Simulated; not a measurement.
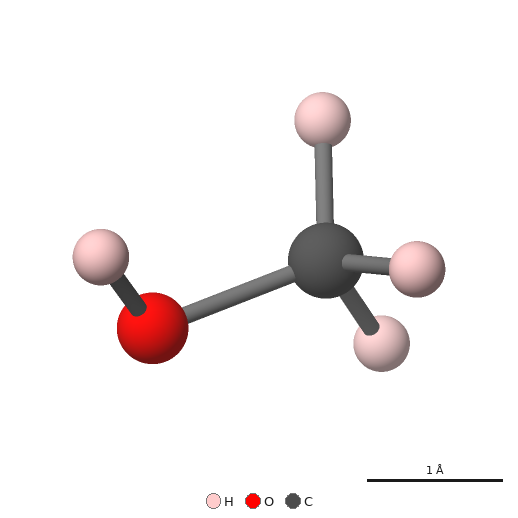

The picture shows a molecular structure as a ball-and-stick model.

What does the picture show?

Formula CH₄O. This geometry has Cs symmetry. Coordination: 1 O bent; 1 C tetrahedral.

More results for the same structure follow; atom numbers are the same in all pictures, views and colours differ. The geometry was computed by an optimisation with PBE0-D4/def2-TZVP.

### Geometry

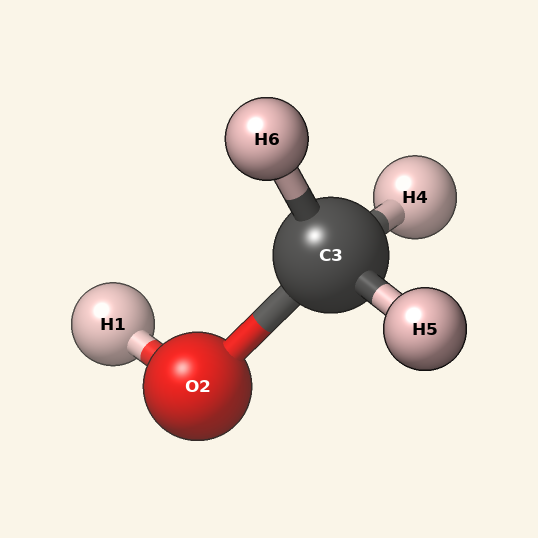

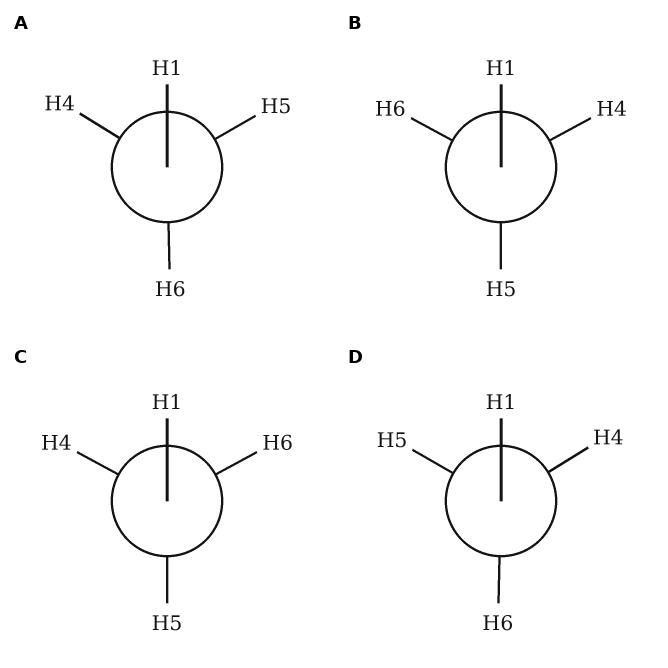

Atoms fade into the background with distance from the viewer. Bonds that would overlap in a projection are set slightly apart.

> Which Newman projection shows the view along O2–C3, with O2 in front?

C. The torsion angle H1–O2–C3–H4 is −62°, synclinal (gauche).

### Dipole moment

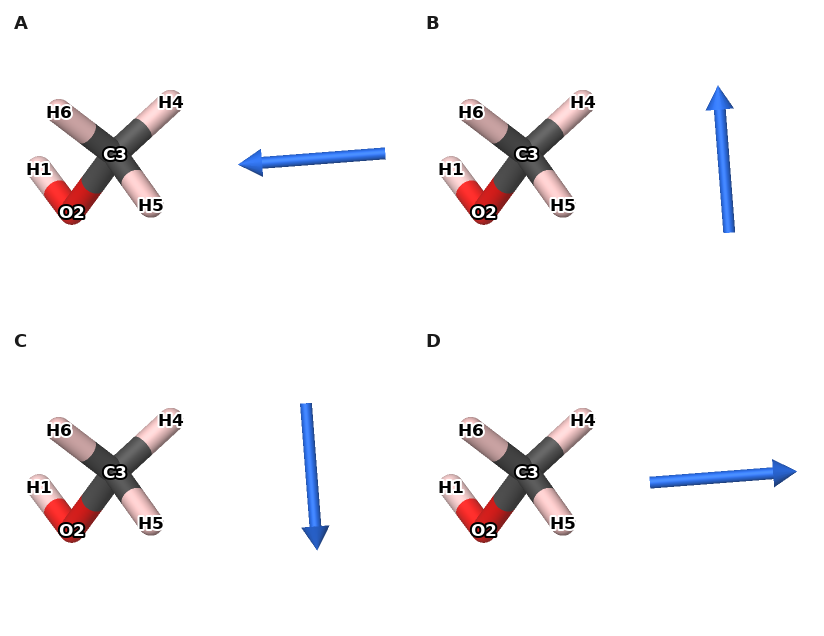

The same molecule four times, each with an arrow. Properties computed with RKS PBE0-D4/def2-TZVP.

> Which arrow points along the dipole moment, from the negative to the positive end?

B. The dipole moment is 1.67 D; it points from the side of O2, H5 to the side of H4, H6 (the outermost atoms at the two ends).

### Electronic properties

Properties computed with RKS PBE0-D4/def2-TZVPP.

What does the calculation give?

- HOMO energy (Kohn–Sham orbital): −7.89 eV
- LUMO energy (Kohn–Sham orbital): 1.10 eV
- HOMO–LUMO gap: 8.99 eV

### Charges

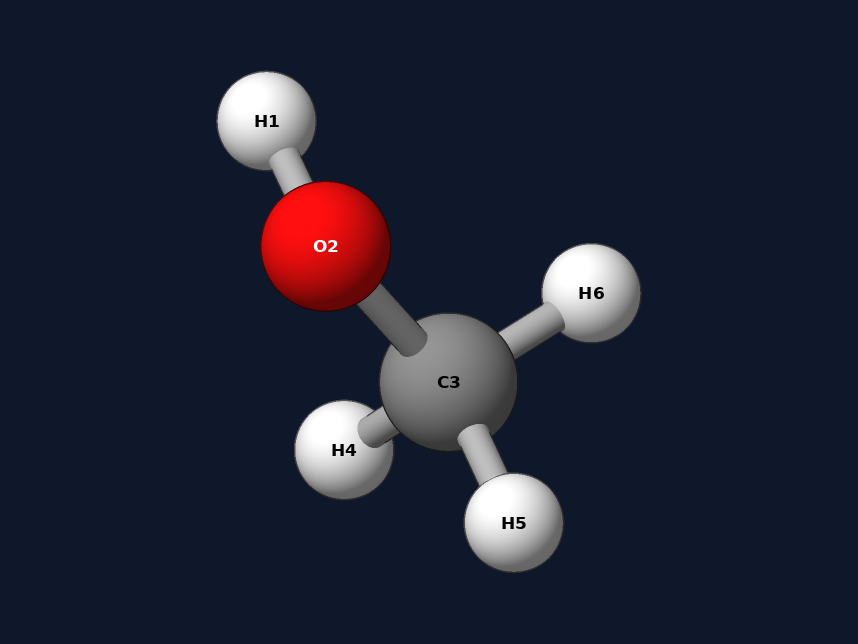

The questions are on Mulliken charges. Properties computed with RKS PBE0-D4/def2-TZVP.

Give the Mulliken charges atom by atom.

| atom | value (e) |
| --- | --- |
| H1 | 0.31 |
| O2 | −0.46 |
| C3 | −0.19 |
| H4 | 0.11 |
| H5 | 0.13 |
| H6 | 0.11 |

### Thermal motion

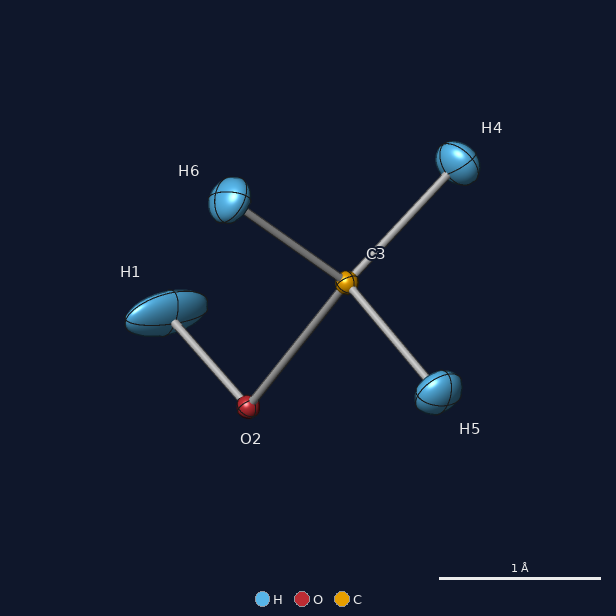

Displacement ellipsoids at the 50 % level, from the internal vibrations of the free molecule (harmonic, no overall translation or rotation; no half-axis is drawn under 0.075 Å). Vibrations computed with RKS PBE0-D4/def2-TZVP. Temperature: 100 K.

List U_eq and the three principal root-mean-square amplitudes for each kind of atom.

```
  atom  U_eq (Å²)   rms amplitudes (Å)
    H1     0.0192  0.064, 0.111, 0.203
    O2    0.00027  0.009, 0.016, 0.022
    C3    0.00044  0.017, 0.017, 0.027
H4, H6     0.0089  0.072, 0.098, 0.108
    H5     0.0092  0.072, 0.105, 0.107
```

Mulliken values depend strongly on the basis set and can even reverse the polarity of a bond.

Wall time of the runs with 6 atoms in the input: PBE0-D4/def2-TZVPP, 0.45 s; PBE0-D4/def2-TZVP relaxation, 2.8 s; PBE0-D4/def2-TZVP vibrational analysis, 11 s. They ran on 4 threads (processor not recorded). This isn't a like-for-like benchmark. The program was a development build.
